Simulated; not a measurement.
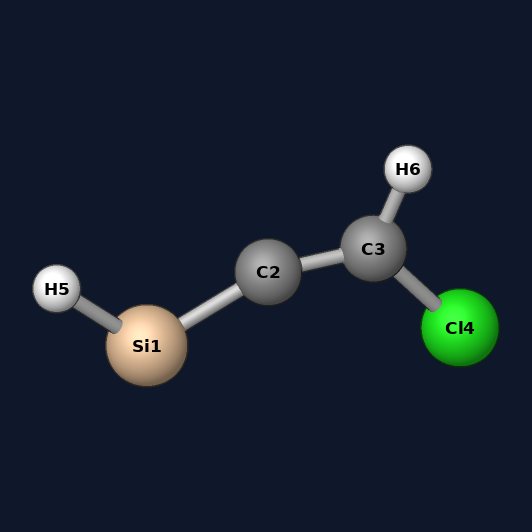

The questions are on Mulliken charges. Charge +1, singlet. The computed structure is the end point of a PBE-D4/def2-SVP optimisation. No frequency run is at hand to confirm it as a minimum. Method: RKS PBE-D4/def2-SVP.

> Which atom carries the highest charge (most positive or least negative)?

Si1 (0.54 e).

> And the lowest?

C2 (−0.05 e).

Give the Mulliken charges atom by atom.

| atom | value (e) |
| --- | --- |
| Si1 | 0.54 |
| C2 | −0.05 |
| C3 | 0.04 |
| Cl4 | 0.17 |
| H5 | 0.11 |
| H6 | 0.19 |

Mulliken values depend strongly on the basis set and can even reverse the polarity of a bond.

Timing: the run behind this (6 atoms in its input) needed 10 s of wall time on 2 threads of Arm Neoverse V1. The host was shared, and the program was a development build.
